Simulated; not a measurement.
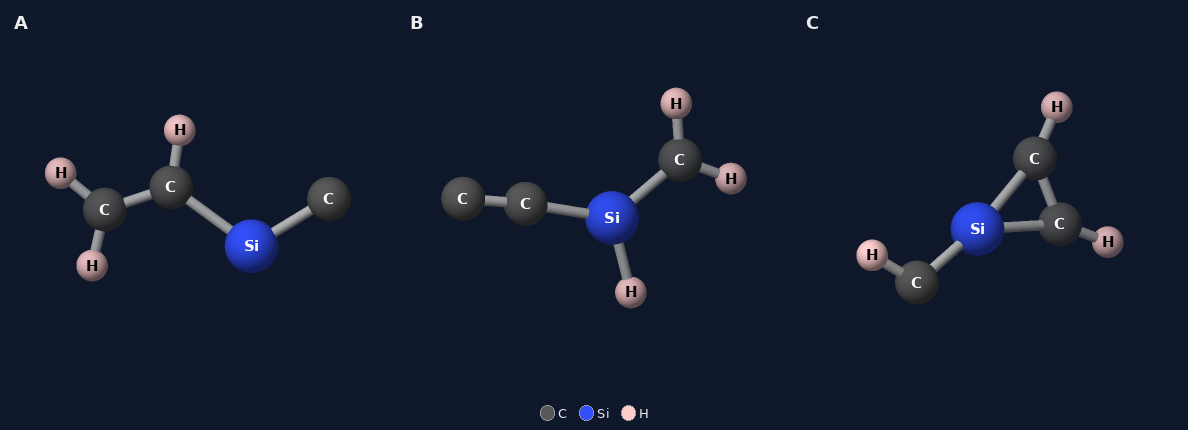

3 stationary structures of one formula. The species has charge −1 and is a spin singlet. Geometries: PBE0-D4/def2-TZVPD. Electronic energies: RHF-CCSD(T) (frozen core)/def2-TZVPPD, without zero-point energy. No frequency run is at hand to confirm each as a minimum. Each is one conformer, not always the lowest.

Question: Which structure is the most stable?

Answer: B is lowest (Cs); C lies 171.4 kJ/mol above it (Cs), A lies 203.7 kJ/mol above it (Cs).

Run times: 3 timed runs behind this (CCSD(T)/def2-TZVPPD; inputs of 7 atoms) took 25 to 29 s of wall time each, on 2 threads of Intel Xeon 6975P-C. The hosts were shared, and the program was a development build.
